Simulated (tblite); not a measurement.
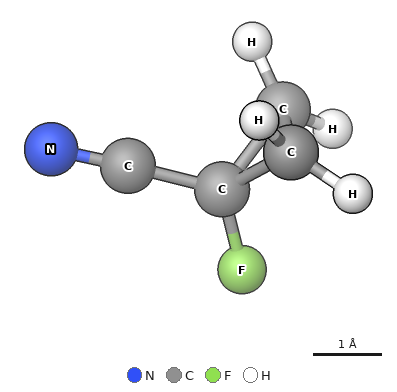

Starting structure of C$_{4}$H$_{4}$FN. Style: ball-and-stick. Shown from a free direction.

Theory: tblite, GFN2-xTB geometry optimisation, gas phase.

```xyz
10

N     2.7557   -0.3767   -0.4681
C     1.6583   -0.3423   -0.0692
C     0.3158   -0.3212    0.4651
F     0.1252   -0.8023    1.7042
C    -0.4918    0.9224    0.0712
C    -0.8714   -0.4350   -0.4779
H    -0.0299    1.6576   -0.6088
H    -1.0670    1.3306    0.9453
H    -0.5766   -0.7296   -1.5037
H    -1.8096   -0.8989   -0.0806
```

**Predict the outcome.**

The atom that moves furthest after the best rigid fit is H10 (0.12 Å). By element the largest moves are H 0.12 Å, N 0.10 Å, F 0.07 Å, C 0.05 Å. Some distances before and after: C5–H8 1.123 → 1.079 Å, C3–C5 1.534 → 1.506 Å, C6–H9 1.107 → 1.079 Å, C3–F4 1.343 → 1.369 Å. Among the angles between lasting bonds that change: C2–C3–C5 113.9° → 120.0°, C3–C6–H9 112.7° → 117.7°, C3–C5–H8 111.4° → 116.1°. After 30 geometry steps the energy has fallen by 5.43 kcal/mol.

History of the run:

```json
{"step": "0", "E − E(0), kcal/mol": "0.00"}
{"step": "1", "E − E(0), kcal/mol": "1.37"}
{"step": "2", "E − E(0), kcal/mol": "-3.49"}
{"step": "3", "E − E(0), kcal/mol": "-4.07"}
{"step": "4", "E − E(0), kcal/mol": "-4.58"}
{"step": "5", "E − E(0), kcal/mol": "-4.73"}
{"step": "6", "E − E(0), kcal/mol": "-5.12"}
{"step": "7", "E − E(0), kcal/mol": "-5.18"}
{"step": "8", "E − E(0), kcal/mol": "-5.22"}
{"step": "9", "E − E(0), kcal/mol": "-5.26"}
{"step": "10", "E − E(0), kcal/mol": "-5.30"}
{"step": "11", "E − E(0), kcal/mol": "-5.33"}
{"step": "12", "E − E(0), kcal/mol": "-5.34"}
{"step": "13", "E − E(0), kcal/mol": "-5.35"}
{"step": "14", "E − E(0), kcal/mol": "-5.36"}
{"step": "15", "E − E(0), kcal/mol": "-5.37"}
{"step": "16", "E − E(0), kcal/mol": "-5.38"}
{"step": "17", "E − E(0), kcal/mol": "-5.39"}
{"step": "18", "E − E(0), kcal/mol": "-5.40"}
{"step": "19", "E − E(0), kcal/mol": "-5.40"}
{"step": "21", "E − E(0), kcal/mol": "-5.41"}
{"step": "22", "E − E(0), kcal/mol": "-5.42"}
{"step": "23", "E − E(0), kcal/mol": "-5.42"}
{"step": "24", "E − E(0), kcal/mol": "-5.42"}
{"step": "25", "E − E(0), kcal/mol": "-5.43"}
{"step": "26", "E − E(0), kcal/mol": "-5.43"}
{"step": "27", "E − E(0), kcal/mol": "-5.43"}
{"step": "28", "E − E(0), kcal/mol": "-5.43"}
{"step": "29", "E − E(0), kcal/mol": "-5.43"}
{"step": "30", "E − E(0), kcal/mol": "-5.43"}
```

The structure at the end:

```xyz
10

N     2.7214   -0.4713   -0.4686
C     1.6625   -0.3902   -0.0439
C     0.3313   -0.2723    0.4557
F     0.1802   -0.7645    1.7244
C    -0.5091    0.9211    0.0836
C    -0.8407   -0.4257   -0.4777
H    -0.0667    1.6644   -0.5617
H    -1.1406    1.3192    0.8631
H    -0.6316   -0.6289   -1.5169
H    -1.6980   -0.9473   -0.0804
```

After the run, drawn alike:

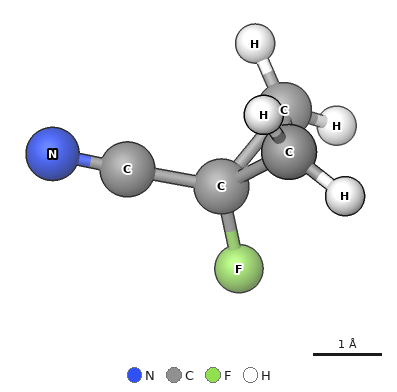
